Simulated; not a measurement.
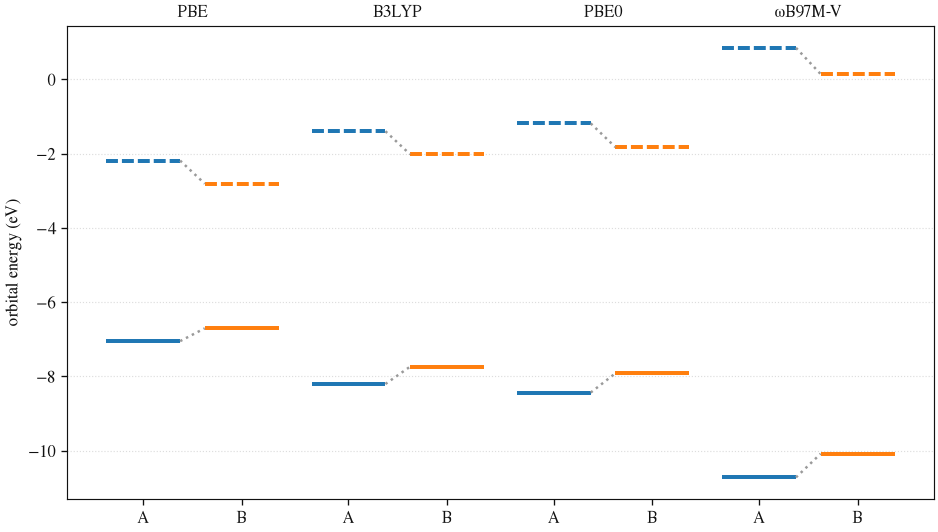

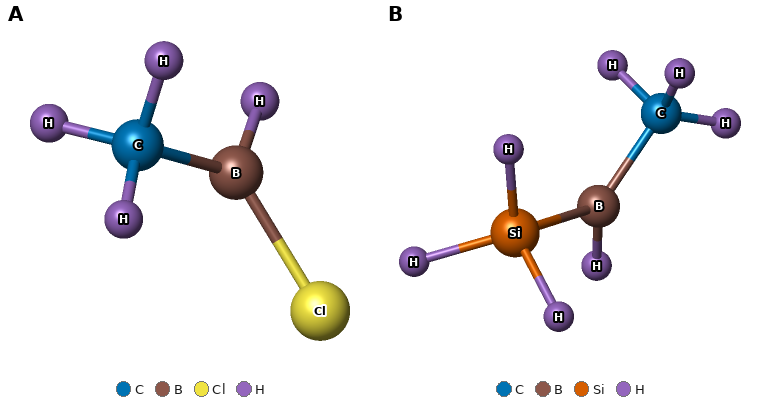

One change: A, CH₄BCl (SMILES CBCl), becomes B, CH₇BSi (SMILES CB[SiH3]). Cl on B is replaced by SiH₃. HOMO (solid) and LUMO (dashed) computed in def2-TZVPP at PBE0-D4/def2-TZVP geometries, both minima by their frequencies, gas phase. Empty levels above zero depend strongly on the basis.

> What does the change do to HOMO and LUMO?

PBE: the HOMO rises by 0.35 eV, the LUMO falls by 0.62 eV, and the separation goes from 4.86 to 3.89 eV. B3LYP: the HOMO rises by 0.47 eV, the LUMO falls by 0.62 eV, and the separation goes from 6.81 to 5.72 eV. PBE0: the HOMO rises by 0.52 eV, the LUMO falls by 0.64 eV, and the separation goes from 7.25 to 6.09 eV. ωB97M-V: the HOMO rises by 0.64 eV, the LUMO falls by 0.71 eV, and the separation goes from 11.57 to 10.22 eV.

> Do the functionals agree on the effect?

They agree on the direction for both levels; the HOMO shift lies between 0.35 and 0.64 eV and the LUMO shift between −0.71 and −0.62 eV, while the separations themselves differ by up to 6.7 eV between functionals.
